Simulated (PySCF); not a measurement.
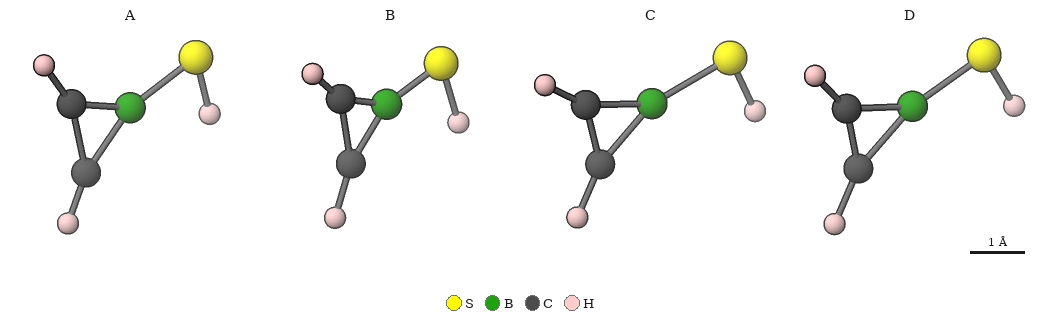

4 geometries from one relaxation of C$_{2}$H$_{3}$BS, in shuffled order. The picture is a ball-and-stick view, seen at a tilt.

It is one of the separated reactants of a reaction.

Theory: RKS PBE-D4/def2-SVP, density fitting in PySCF 2.14.0. 

**Put them in the order of the run, from the start to the converged end.**

B, A, D, C. They are steps 0, 2, 4, 18, at +15.320 eV, +2.708 eV, +0.302 eV relative to the last. The largest move after the best rigid fit is that of an H atom, 0.80 Å. Largest moves by element: H 0.80 Å, S 0.64 Å, C 0.33 Å, B 0.12 Å. Some distances before and after: C–S 2.207 → 3.166 Å, C–S 2.532 → 3.209 Å, B–S 1.313 → 1.786 Å, B–C 1.071 → 1.493 Å. Among the angles between lasting bonds that change: C–B–C 73.2° → 54.1°, B–C–C 46.0° → 62.9°, B–S–H 81.5° → 96.9°. After 18 geometry steps the energy has fallen by 15.320 eV. Cost: 97 s on 2 threads of Arm Neoverse V1, on a shared host.
